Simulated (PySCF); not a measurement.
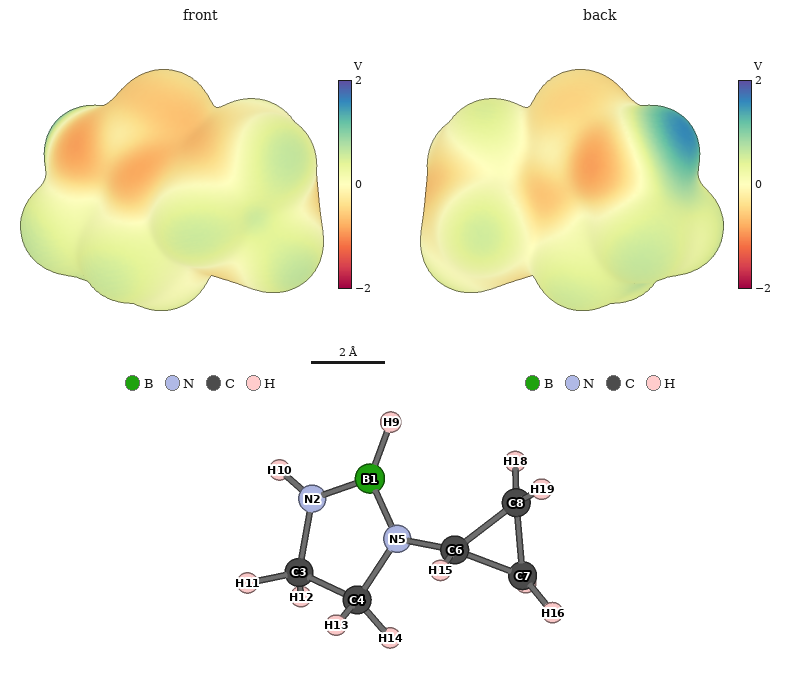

Figure. C5H11BN2 (SMILES B1NCCN1C1CC1). The molecular electrostatic potential painted on the density surface at 0.002 e/bohr³, seen from the front and from behind; the colour scale runs from red (negative) to blue (positive). The bare structure is drawn below in the same view.

Geometry: GFN2-xTB.

The calculation used PBE0/pcSseg-1, SCF density, gas phase, non-relativistic in PySCF 2.14.0.

The calculation's input:

```
{"job": {"kind": "nmr", "xc": "PBE0", "basis": "pcSseg-1"}, "charge": 0, "multiplicity": 1}
B     -0.666327    -0.221439     1.367294
N     -2.019373     0.108294     1.210377
C     -2.394554     0.256944    -0.179201
C     -1.085397    -0.001491    -0.947154
N     -0.098567    -0.287398     0.081642
C      1.213845    -0.570359    -0.366758
C      2.146044     0.558293    -0.733238
C      2.391789    -0.258810     0.499909
H     -0.125621    -0.411084     2.380731
H     -2.739743     0.230303     1.898609
H     -3.172267    -0.466399    -0.459904
H     -2.786810     1.263246    -0.379580
H     -1.179372    -0.852987    -1.634836
H     -0.781816     0.871898    -1.539151
H      1.280200    -1.464158    -0.990018
H      2.804831     0.434056    -1.579194
H      1.787413     1.566894    -0.596897
H      2.197013     0.205458     1.452791
H      3.218909    -0.952008     0.507117
```

Launched as:

```sh
OMP_NUM_THREADS=1 python probes_run.py task.json out
```

Question: Where is the surface potential most negative and most positive?

Answer: The most negative region (about −0.8 V) lies over N2 and N5, the most positive (about +1.5 V) over H10.

Question: How polar is the molecule by this calculation?

Answer: Its dipole moment is 1.33 D.

Run time: the PBE0/pcSseg-1 NMR shielding run behind this (19 atoms in its input) took 68 s on one thread of Arm Neoverse N1, with a peak memory of 0.85 GiB. The host was shared, so the time is rough.
